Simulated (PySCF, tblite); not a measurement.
# C₅H₁₁FGeO₂: geometry, infrared bands and NMR shifts

Aim: predict the infrared bands and NMR shifts of C₅H₁₁FGeO₂ (`C[O][Ge@H]([F])[C](C)(C)C=O`).

Computed with tblite 0.8.0 and PySCF 2.14.0, with density-fitted response routines of our own, on a single molecule in the gas phase. Atoms are numbered from 0 throughout.

## (1) The molecule as given

20 atoms, charge 0, multiplicity 1; geometry from: force field or distance geometry start.

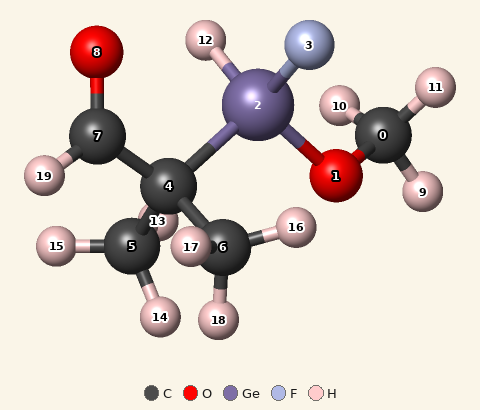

As it starts; carbon dark grey, oxygen red, germanium purple, fluorine light blue, hydrogen pink, atoms numbered.

## (2) Relaxing the molecule with GFN2-xTB

The job: settings as JSON, then the geometry in Å.

```
{"job": {"kind": "relax", "xc": "GFN2-xTB", "basis": "xTB"}, "charge": 0, "multiplicity": 1}
C      3.077400     0.302900    -0.592400
O      1.785500     0.601500    -0.173600
Ge     0.495400    -0.063200    -1.167600
F      0.038800     1.034600    -2.488000
C     -1.079800    -0.173900    -0.010900
C     -0.683600    -0.954600     1.201400
C     -1.349300     1.252700     0.455200
C     -2.246100    -0.732800    -0.707600
O     -2.159400    -1.111700    -1.875800
H      3.758000     0.686200     0.216200
H      3.281900    -0.767300    -0.688800
H      3.338600     0.887800    -1.496600
H      0.775400    -1.474100    -1.690700
H      0.349000    -1.377200     1.036700
H     -0.567300    -0.272800     2.088100
H     -1.363800    -1.801400     1.415100
H     -0.636100     1.965200    -0.021300
H     -2.408000     1.504200     0.267900
H     -1.213200     1.320000     1.562900
H     -3.198800    -0.815500    -0.152600
```

Run with:

```
OMP_NUM_THREADS=1 python probes_run.py task.json out
```

This one command runs all jobs of the session in turn.

What it wrote:

```text
step      E/eV     max force
  0    -846.44907    2.566
  1    -846.66093    3.217
  2    -846.78226    0.778
  3    -846.84442    0.684
  4    -846.97101    0.560
  5    -847.01746    0.579
  6    -847.06631    0.597
  7    -847.09956    0.444
  8    -847.13435    0.495
  9    -847.15497    0.350
 10    -847.16712    0.222
 11    -847.17501    0.184
 12    -847.18286    0.255
 13    -847.19041    0.246
 14    -847.19692    0.221
 15    -847.20207    0.185
 16    -847.20627    0.178
 17    -847.20998    0.167
 18    -847.21361    0.153
 19    -847.21735    0.177
 20    -847.22096    0.138
 21    -847.22386    0.131
 22    -847.22598    0.129
 23    -847.22778    0.106
 24    -847.22949    0.106
 25    -847.23110    0.120
 26    -847.23278    0.100
 27    -847.23501    0.138
 28    -847.23862    0.174
 29    -847.24410    0.190
 30    -847.25014    0.207
 31    -847.25472    0.145
 32    -847.25813    0.170
 33    -847.26087    0.148
 34    -847.26348    0.145
 35    -847.26654    0.132
 36    -847.27075    0.208
 37    -847.27687    0.319
 38    -847.28461    0.425
 39    -847.27988    0.609
 40    -847.29758    0.226
 41    -847.30257    0.176
 42    -847.31122    0.235
 43    -847.31513    0.234
 44    -847.32540    0.169
 45    -847.33016    0.202
 46    -847.33846    0.227
 47    -847.34712    0.246
 48    -847.35649    0.223
 49    -847.36389    0.187
 50    -847.34978    0.568
 51    -847.37351    0.224
 52    -847.37757    0.165
 53    -847.38870    0.209
 54    -847.39211    0.164
 55    -847.39780    0.150
 56    -847.40083    0.122
 57    -847.40370    0.117
 58    -847.40660    0.164
 59    -847.40946    0.148
 60    -847.41312    0.184
 61    -847.41693    0.185
 62    -847.42073    0.155
 63    -847.42488    0.125
 64    -847.42817    0.121
 65    -847.43063    0.110
 66    -847.43303    0.100
 67    -847.43564    0.120
 68    -847.43845    0.139
 69    -847.44143    0.161
 70    -847.44407    0.158
 71    -847.44647    0.121
 72    -847.44817    0.088
 73    -847.44914    0.065
 74    -847.45001    0.068
 75    -847.45094    0.085
 76    -847.45175    0.069
 77    -847.45239    0.048
 78    -847.45297    0.057
 79    -847.45371    0.073
 80    -847.45474    0.103
 81    -847.45596    0.105
 82    -847.45720    0.075
 83    -847.45837    0.077
 84    -847.45948    0.067
 85    -847.46058    0.079
 86    -847.46184    0.081
 87    -847.46364    0.102
 88    -847.46677    0.186
 89    -847.46895    0.302
 90    -847.47478    0.177
 91    -847.47945    0.163
 92    -847.48309    0.161
 93    -847.48802    0.211
 94    -847.48938    0.313
 95    -847.49642    0.182
 96    -847.50041    0.117
 97    -847.50457    0.140
 98    -847.50684    0.141
 99    -847.51127    0.175
100    -847.51526    0.149
101    -847.51881    0.158
102    -847.52216    0.154
103    -847.52544    0.189
104    -847.52913    0.130
105    -847.53200    0.107
106    -847.53498    0.093
107    -847.53621    0.101
108    -847.53705    0.065
109    -847.53744    0.050
110    -847.53789    0.043
111    -847.53840    0.044
112    -847.53876    0.055
113    -847.53913    0.047
114    -847.53959    0.047
115    -847.54007    0.047
116    -847.54049    0.049
117    -847.54091    0.040
118    -847.54133    0.042
119    -847.54175    0.042
120    -847.54213    0.034
121    -847.54242    0.031
122    -847.54260    0.023
123    -847.54271    0.022
124    -847.54278    0.019
125    -847.54285    0.017
126    -847.54291    0.016
127    -847.54296    0.019
128    -847.54300    0.018
129    -847.54305    0.015
130    -847.54310    0.016
131    -847.54316    0.015
132    -847.54321    0.010
133    -847.54324    0.009
134    -847.54326    0.008
```

Along the way: (not every step is listed)

```tsv
step	energy from step 0 (eV)	largest force (eV/Å)
0	0.0000	2.5657
1	-0.2119	3.2173
2	-0.3332	0.7781
3	-0.3954	0.6838
4	-0.5219	0.5601
5	-0.5684	0.5787
6	-0.6172	0.5965
7	-0.6505	0.4443
8	-0.6853	0.4948
20	-0.7719	0.1384
32	-0.8091	0.1696
44	-0.8763	0.1695
56	-0.9518	0.1224
68	-0.9894	0.1392
80	-1.0057	0.1026
92	-1.0340	0.1606
104	-1.0801	0.1296
116	-1.0914	0.0487
128	-1.0939	0.0177
129	-1.0940	0.0147
130	-1.0940	0.0164
131	-1.0941	0.0149
132	-1.0941	0.0103
133	-1.0942	0.0095
134	-1.0942	0.0077
```

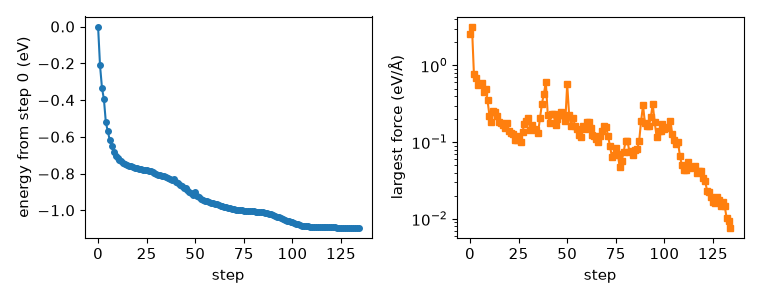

Energy and largest force along the relaxation.

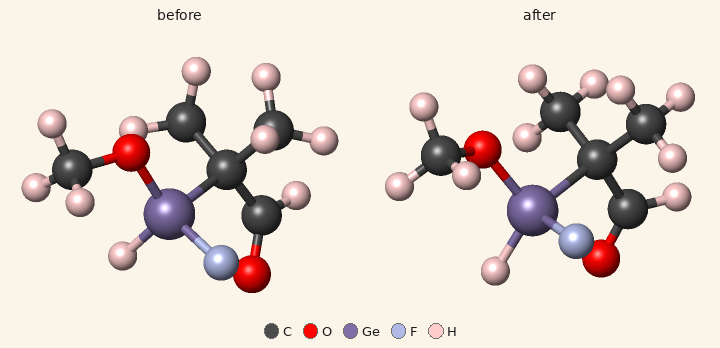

Before and after, at one scale.

Distances of close pairs at the start and the end, largest changes first:

```tsv
bond	before (Å)	after (Å)	change (Å)
Ge2–C4	1.957	2.038	+0.081
C5–H13	1.128	1.089	-0.039
C5–H14	1.125	1.088	-0.037
C4–C5	1.495	1.531	+0.035
C0–H9	1.124	1.091	-0.033
C6–H18	1.118	1.089	-0.029
C7–O8	1.231	1.202	-0.029
C6–H16	1.115	1.089	-0.026
```

The final coordinates are the input of the step that follows.

## (3) Vibrational analysis with GFN2-xTB

The job: settings as JSON, then the geometry in Å.

```
{"job": {"kind": "ir", "xc": "GFN2-xTB", "basis": "xTB"}, "charge": 0, "multiplicity": 1}
C      3.184723     0.431762    -0.507362
O      1.878008     0.045833    -0.127539
Ge     0.522928    -0.281917    -1.201141
F      0.455287     1.143372    -2.269655
C     -1.092877    -0.165725     0.035599
C     -0.838892    -1.014830     1.283638
C     -1.393255     1.276479     0.415552
C     -2.202695    -0.803684    -0.725966
O     -2.011859    -1.632714    -1.574973
H      3.712768     0.709209     0.406159
H      3.714289    -0.389999    -0.993730
H      3.163143     1.286130    -1.185625
H      0.831628    -1.351149    -2.231325
H     -0.673793    -2.056345     1.013714
H      0.045700    -0.642763     1.796154
H     -1.692661    -0.956324     1.958258
H     -1.585948     1.873126    -0.474445
H     -2.260433     1.330783     1.073217
H     -0.535128     1.700340     0.934314
H     -3.226082    -0.490906    -0.447271
```

What it wrote:

```text
mode    cm-1     km/mol
  1      27.8      1.65
  2      60.8     13.86
  3      72.2      2.71
  4      77.8      3.08
  5      88.8      1.97
  6     112.7      8.11
  7     153.5      9.39
  8     185.7     17.56
  9     193.2      0.85
 10     216.9      7.07
 11     241.6      5.48
 12     251.4     14.02
 13     288.8      9.10
 14     300.0     12.06
 15     345.7      2.81
 16     422.9     96.06
 17     453.1    142.17
 18     492.2     32.34
 19     595.5     55.51
 20     601.5    100.78
 21     610.7     60.07
 22     882.3     21.46
 23     906.8     29.13
 24     965.5     19.45
 25     974.3     14.74
 26    1015.3      3.00
 27    1049.6    184.54
 28    1130.2      1.15
 29    1137.1     13.81
 30    1150.3      9.04
 31    1168.0      8.85
 32    1226.5      3.65
 33    1342.7     28.94
 34    1390.1      8.72
 35    1406.3      3.08
 36    1411.0      1.14
 37    1472.4      2.73
 38    1475.4      3.50
 39    1475.6      3.37
 40    1482.5      3.69
 41    1484.1      6.81
 42    1487.9     11.51
 43    1758.8    151.60
 44    1825.9    419.64
 45    2778.4    122.45
 46    2950.7     40.23
 47    2966.9     25.77
 48    2977.9     32.61
 49    3003.1      2.48
 50    3007.0     78.69
 51    3020.8      9.52
 52    3022.6     15.71
 53    3025.9     10.55
 54    3027.1     12.41
```

The strongest bands and the atoms that carry them (share of the mass-weighted mode):

```tsv
cm⁻¹	km/mol	atoms
423	96.1	F3 49 %, C4 12 %, Ge2 12 %
453	142.2	O1 26 %, F3 23 %, Ge2 22 %
602	100.8	H12 36 %, C6 16 %, O8 16 %
1050	184.5	O1 50 %, C0 46 %
1759	151.6	C7 57 %, O8 38 %
1826	419.6	H12 95 %
2778	122.5	H19 94 %
3007	78.7	H15 54 %, H17 38 %
```

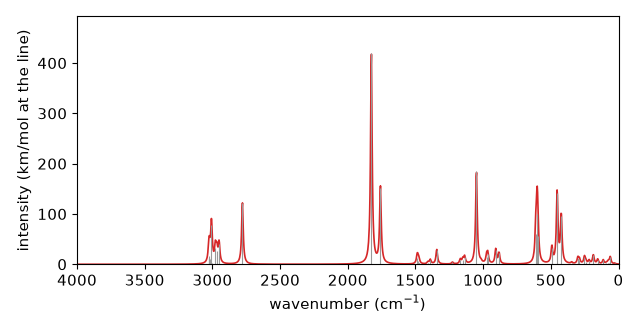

The infrared spectrum from these modes, unscaled. Lines are broadened to a width of 14 cm⁻¹ (Lorentzian).

## (4) NMR shieldings: PBE0/pcSseg-1

Settings changed since step 3:

```diff
@@ -1,2 +1,2 @@
-{"job": {"kind": "ir", "xc": "GFN2-xTB", "basis": "xTB"}, "charge": 0, "multiplicity": 1}
+{"job": {"kind": "nmr", "xc": "PBE0", "basis": "pcSseg-1"}, "charge": 0, "multiplicity": 1}
 C      3.184723     0.431762    -0.507362
```

Level: GIAO PBE0/pcSseg-1 NMR shielding, non-relativistic, gas phase.

What it wrote:

```text
coarse grid: 76168 points
cycle   1  E = -2523.1801639842  dE =  3.320e-01  |g| = 1.437e+00  |ddm| = 4.002e+00
cycle   2  E = -2522.5321081905  dE =  6.481e-01  |g| = 2.377e+00  |ddm| = 2.739e+00
cycle   3  E = -2523.4439136564  dE = -9.118e-01  |g| = 3.518e-01  |ddm| = 2.090e+00
cycle   4  E = -2523.4633931342  dE = -1.948e-02  |g| = 1.423e-01  |ddm| = 3.437e-01
cycle   5  E = -2523.4665805243  dE = -3.187e-03  |g| = 4.656e-02  |ddm| = 1.331e-01
cycle   6  E = -2523.4669397296  dE = -3.592e-04  |g| = 8.921e-03  |ddm| = 3.550e-02
cycle   7  E = -2523.4669522776  dE = -1.255e-05  |g| = 3.135e-03  |ddm| = 8.470e-03
cycle   8  E = -2523.4669540753  dE = -1.798e-06  |g| = 9.104e-04  |ddm| = 2.659e-03
final grid: 162192 points
cycle   9  E = -2523.4669264839  dE =  1.078e-07  |g| = 1.611e-03  |ddm| = 3.158e-03
cycle  10  E = -2523.4669253614  dE =  1.123e-06  |g| = 3.013e-03  |ddm| = 3.252e-03
cycle  11  E = -2523.4669269245  dE = -1.563e-06  |g| = 2.299e-04  |ddm| = 2.139e-03
cycle  12  E = -2523.4669269335  dE = -8.948e-09  |g| = 4.375e-05  |ddm| = 1.861e-04
cycle  13  E = -2523.4669269338  dE = -3.533e-10  |g| = 1.112e-05  |ddm| = 4.681e-05
converged SCF energy = -2523.4669269338

GIAO shielding tensors (ppm)
atom      isotropic    diamagn.    paramagn.     s11        s22        s33       span
  0 C      130.712     239.368    -108.656    100.477    105.363    186.298     85.821
  1 O      302.817     407.101    -104.284    221.206    333.959    353.286    132.080
  2 Ge    1310.875    2757.630   -1446.755   1267.706   1300.835   1364.084     96.378
  3 F      363.414     479.136    -115.722    309.966    387.535    392.740     82.774
  4 C      127.674     254.451    -126.776    100.277    119.751    162.995     62.718
  5 C      164.642     247.958     -83.316    146.588    162.190    185.149     38.561
  6 C      168.436     247.980     -79.544    154.357    165.276    185.675     31.318
  7 C      -29.759     250.597    -280.356   -125.695    -45.597     82.014    207.709
  8 O     -348.417     402.225    -750.642   -928.947   -437.108    320.805   1249.752
  9 H       27.677      27.879      -0.202     22.991     25.149     34.890     11.899
 10 H       27.921      27.223       0.698     23.414     25.157     35.191     11.777
 11 H       27.646      27.852      -0.206     22.517     25.648     34.773     12.256
 12 H       25.231      29.285      -4.054     19.003     19.472     37.218     18.215
 13 H       30.586      31.614      -1.028     25.695     28.958     37.105     11.410
 14 H       29.901      31.954      -2.053     25.237     29.877     34.588      9.350
 15 H       30.494      31.241      -0.747     25.992     28.322     37.169     11.177
 16 H       29.854      31.400      -1.546     24.105     29.356     36.103     11.997
 17 H       30.439      31.421      -0.982     26.060     27.805     37.452     11.392
 18 H       30.201      32.024      -1.823     25.757     30.053     34.792      9.034
 19 H       21.807      29.097      -7.290     18.566     20.898     25.958      7.391
```

It took 58 s on 1 thread of Arm Neoverse V1, shared host; peak memory 1.1 GiB.

Shifts follow as δ = σ(reference) − σ, with reference shieldings (ppm) from runs at the same level and on the same kind of geometry: 1H TMS 31.72, 13C TMS 186.9, 19F CFCl3 170.9, 17O H2O 336.1, 73Ge GeMe4 1331. The references are single molecules in the gas phase, so shifts against H2O, NH3, PH3, H3PO4 or CFCl3 are not on the usual liquid scales and can be off by tens of ppm. Atoms listed in one row are averaged.

```tsv
atoms	environment	σ (ppm)	δ (ppm)
C7	aldehyde carbonyl carbon	-29.8	216.7
C4	fully substituted sp3 carbon bonded to Ge, α to a carbonyl	127.7	59.3
C0	methyl carbon bonded to O	130.7	56.2
C5	methyl carbon	164.6	22.3
C6	methyl carbon	168.4	18.5
H19	hydrogen on an aldehyde carbonyl carbon	21.81	9.91
H12	hydrogen on a germanium bonded to C, F, O	25.23	6.49
H9, H10, H11	hydrogen on a methyl carbon bonded to O	27.75	3.97
H16, H17, H18	hydrogen on a methyl carbon	30.16	1.55
H13, H14, H15	hydrogen on a methyl carbon	30.33	1.39
O8	aldehyde oxygen	-348.4	684.5
O1	oxygen bonded to C, Ge	302.8	33.3
Ge2	germanium bonded to C, F, O, H	1311	20
F3	fluorine bonded to Ge	363.4	-192.5
```

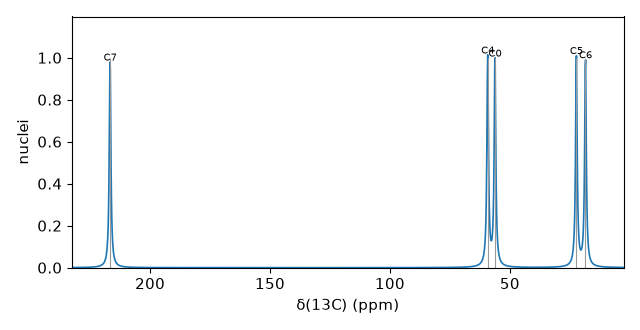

13C lines at the computed shifts, without couplings. Lines are broadened to a width of 0.79 ppm (Lorentzian).

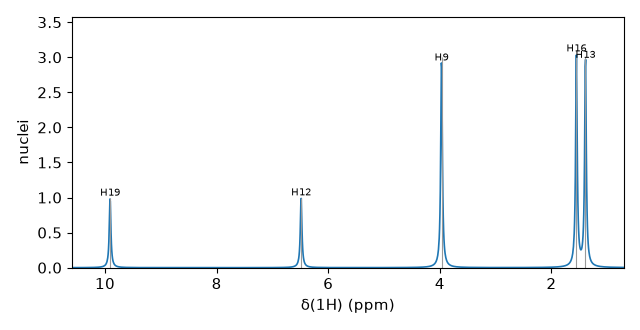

1H lines at the computed shifts, without couplings. Lines are broadened to a width of 0.03 ppm (Lorentzian).

The run also stored atomic charges by several schemes (e):

```tsv
atoms	Mulliken	IAO	Hirshfeld	ESP fit
C0	0.00	-0.20	-0.04	-0.19
O1	-0.75	-0.62	-0.25	-0.41
Ge2	1.21	1.20	0.52	0.71
F3	-0.51	-0.55	-0.27	-0.38
C4	-0.88	-0.22	-0.05	0.17
C5	-0.15	-0.41	-0.12	-0.52
C6	-0.15	-0.42	-0.12	-0.47
C7	0.41	0.27	0.13	0.42
O8	-0.36	-0.39	-0.21	-0.48
```

IAO charges:

C0 -0.20; O1 -0.62; Ge2 1.20; F3 -0.55; C4 -0.22; C5 -0.41; C6 -0.42; C7 0.27; O8 -0.39; H9 0.15; H10 0.13; H11 0.14; H12 -0.09; H13 0.15; H14 0.16; H15 0.14; H16 0.15; H17 0.14; H18 0.16; H19 0.11

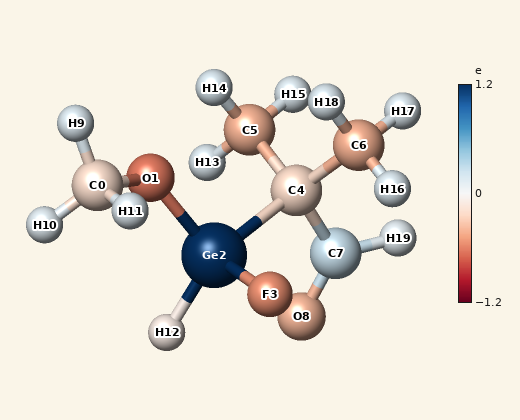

IAO charges, as colours on the atoms.

Mayer bond orders: C0–O1 0.90, O1–Ge2 0.81, Ge2–F3 0.77, Ge2–C4 0.79, C4–C5 0.99, C4–C6 1.00, C4–C7 0.88, C7–O8 1.98.

## (5) What came out

| quantity | value |
| --- | --- |
| strongest single infrared mode (GFN2-xTB) | 1826 cm⁻¹, 420 km/mol |
| zero-point energy (GFN2-xTB) | 93.2 kcal/mol |
| 13C shifts against TMS (PBE0/pcSseg-1) | 216.7, 59.3, 56.2, 22.3, 18.5 ppm |
| 1H shifts against TMS (PBE0/pcSseg-1, means over atoms taken as alike) | 9.91, 6.49, 3.97, 1.55, 1.39 ppm |
| 17O shifts against H2O (PBE0/pcSseg-1) | 684.5, 33.3 ppm |
| 73Ge shifts against GeMe4 (PBE0/pcSseg-1) | 20 ppm |
| 19F shifts against CFCl3 (PBE0/pcSseg-1) | -192.5 ppm |

The optimisation took 134 steps and gained 1.094 eV; among the close pairs (by a distance rule), Ge2–C4 changed most, from 1.957 to 2.038 Å. All 54 modes are real, so the xTB geometry is a minimum. The strongest single mode, at 1826 cm⁻¹, moves mainly H12. Unscaled tight-binding wavenumbers are off by several per cent, some by more. Its intensities can rank the bands wrongly. C7 (aldehyde carbonyl carbon) lies farthest downfield among carbon, at 216.7 ppm; low-lying n→π* states of the double bond to the heteroatom give a large paramagnetic term (-280 ppm). The most deshielded hydrogen is H19 (hydrogen on an aldehyde carbonyl carbon), at 9.91 ppm: the C=O anisotropy and electron withdrawal place aldehyde protons far downfield. At PBE0/pcSseg-1: The widest tensor belongs to O8: span 1250 ppm, with a paramagnetic part of -751 ppm. Spin-orbit coupling is left out, which matters for shieldings and couplings at and beside the heavy atoms.
